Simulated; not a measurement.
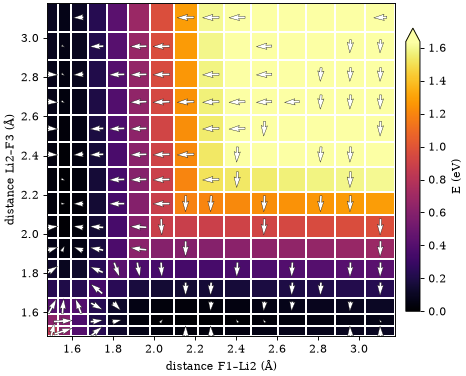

Energy landscape of the system F + LiF, spin multiplicity 2. The first coordinate is: distance F1–Li2; the second: distance Li2–F3. Nothing is relaxed (the angle F1–Li2–F3 is fixed at 120 degrees). Grid: 15 × 15 points; 120 points were computed and 105 follow by symmetry. Points are written as (first, second). Energies are in eV, from the lowest grid point. Energies and slopes of some neighbouring points disagree (a jump in structure or state, or too coarse a mesh). All numbers below come from an electronic-structure code, UHF/def2-TZVPD.

Drawn: one coloured cell a grid point, arrows along the force (downhill), their lengths compressed, one colour for all values above the top of the scale. 

Q: Where are the lowest and the highest points?

A: The lowest grid point is at (1.556 Å, 2.154 Å). The same energy is found at (2.154 Å, 1.556 Å). The highest grid point, (3.104 Å, 3.104 Å), lies 3.31 eV above the lowest.

Each point was launched as `dft run input.yaml --threads 1 --pin off --max-ram 2560MiB --backend cpu --events-out ev --progress --plain --runs-dir out`. Time for the 120 points that were run: 12 min on 1 thread of Arm Neoverse V1, with other jobs on the host.
